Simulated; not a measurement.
# How the Rh(100) surface relaxes

A slab of four planes of Rh, cut to show its Rh(100) face. The atoms were relaxed with PBE. Deeper planes are drawn paler.

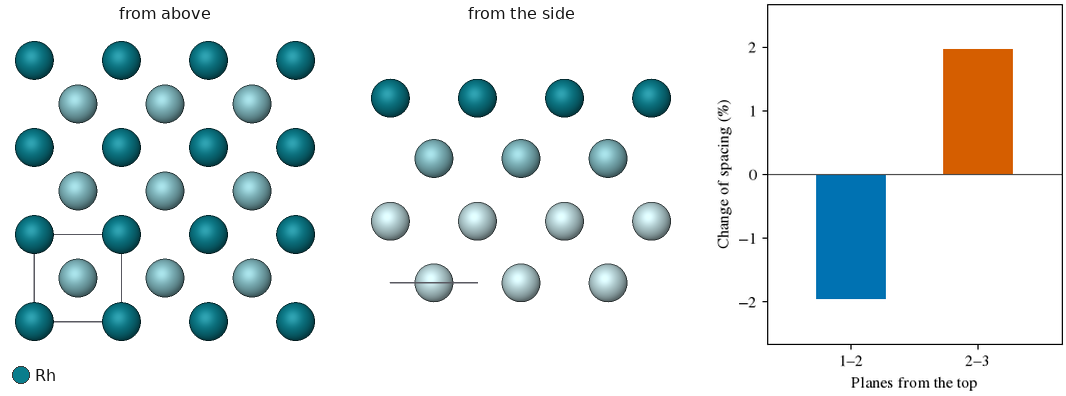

Before relaxing, all planes stood 1.900 Å apart, as in the crystal. The two lowest planes were held in place. The outermost spacing shrinks to 1.863 Å, by 2.0 %, and the one below it grows by 2.0 %. A surface atom has eight nearest neighbours, an atom inside the crystal twelve. On many metal surfaces this lack draws the outermost plane inward. The slab is thin and keeps the crystal's measured lattice constant in the plane, not the one that PBE would give, so the percentages describe this slab better than a thick crystal.

Measured cost: 13 s on 4 threads of Arm Neoverse V1, shared host (relaxation of atoms, PBE, Rh, 4 atoms, k-mesh 11×11×1, cutoff 420 eV).
